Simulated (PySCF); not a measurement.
C2H5GeO3 (charge −1): excited-state calculation

System: C2H5GeO3, charge −1.
Method: TDDFT KT2/def2-SVP, vertical, gas phase, core orbitals frozen in the response (PySCF 2.14.0).

The run did not end well. The geometry comes from this level: GFN2-xTB.

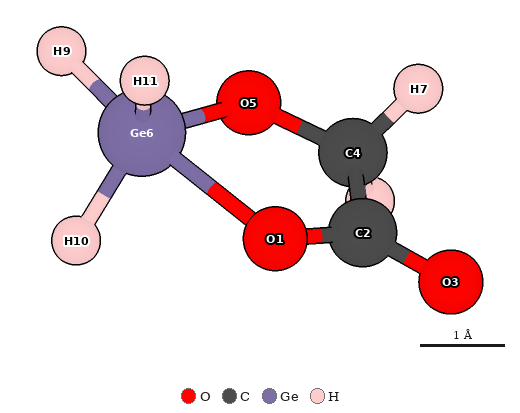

Figure 1. The input geometry (ball-and-stick view, seen at a tilt; atoms are numbered from 1 in the order of the input). Sticks mark near contacts. Bond lengths as drawn: C–C 1.55 Å, C–H 1.10 Å, C–O 1.23 to 1.39 Å, Ge–H 1.52 to 1.56 Å and Ge–O 1.80 to 2.19 Å.

The input
```
{"job": {"kind": "uv", "xc": "KT2", "basis": "def2-SVP", "nstates": 6, "ntriplets": 0, "tda": false, "scf": {"max_cycle": 3}}, "charge": -1, "multiplicity": 1}
O     -0.114535     1.069326    -0.957600
C     -1.221034     0.532074    -0.692409
O     -2.320081     0.823530    -1.151193
C     -1.129957    -0.624642     0.335991
O      0.168354    -0.844216     0.766925
Ge     1.532139     0.149164     0.149529
H     -1.777058    -0.370126     1.187846
H     -1.533046    -1.530370    -0.139417
H      2.517733    -0.667647     1.044577
H      2.115030    -0.092294    -1.228915
H      1.767880     1.557873     0.658700
```

The first line tells a small driver script what to run in PySCF; the rest is the geometry in Å.

Launch command:
```bash
OMP_NUM_THREADS=1 python <driver script> task.json out
```

What the program printed
```
final grid: 95944 points
cycle   1  E = -2394.2433865649  dE =  3.886e-01  |g| = 1.349e+00  |ddm| = 3.537e+00
cycle   2  E = -2392.7947733064  dE =  1.449e+00  |g| = 2.889e+00  |ddm| = 6.461e+00
cycle   3  E = -2394.5856923953  dE = -1.791e+00  |g| = 2.675e-01  |ddm| = 5.494e+00
SCF not converged, last energy = -2394.5856923953
```

Outcome

| quantity | value |
| --- | --- |
| outcome | not converged |
| total energy | −2394.585692 hartree |
| HOMO | −0.78 eV |
| LUMO | 5.19 eV |
| hardware | 1 CPU thread, shared host |
| wall time | 4.1 s |
| peak memory | 0.49 GiB |

Some settings of this run were drawn to be unusual or wrong. The run did not converge. At least one of its steps failed, so the values that rest on that step are not results. Spin–orbit coupling is left out, which matters for the heavy atoms.

Hardware used: one thread of Arm Neoverse V1. The machine was shared with other jobs.
